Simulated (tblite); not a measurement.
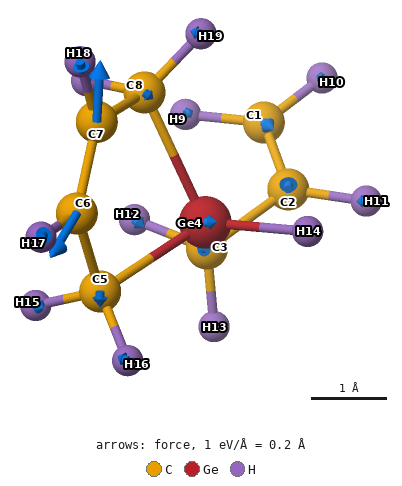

Starting geometry of C$_{7}$H$_{12}$Ge with the computed forces as blue arrows. Style: ball-and-stick. Shown from a free direction.

Level of theory: tblite 0.8.0, GFN2-xTB geometry optimisation, gas phase. 

What follows when this structure is relaxed?

Answer. It isn't relaxed: the largest force vector, on a C atom, is 4.41 eV/Å. The final displacements have little in common with the starting forces (cosine between the two patterns 0.11). Over 93 geometry steps the energy falls by 64.6 kJ/mol. The atom that moves furthest after the best rigid fit is an H atom (0.89 Å). By element the largest moves are H 0.89 Å, C 0.36 Å, Ge 0.16 Å. Near-neighbour distances that change, for instance: C–Ge 1.919 → 2.006 Å, C–Ge 1.942 → 1.996 Å, C–H 1.133 → 1.082 Å, C–C 1.276 → 1.323 Å. Bond angles that change, for instance: H–C–H 116.8° → 106.7°, Ge–C–H 105.4° → 113.0°, C–C–C 117.6° → 124.7°. Among other motions, torsion angles change about C–Ge by about 35°, C–Ge by about 35°, C–C by about 30°.

The GFN2-xTB geometry optimisation behind this (20 atoms in its input) took 0.57 s of wall time on one thread of Arm Neoverse V2, with a peak memory of 0.18 GiB. The host was shared with other jobs.
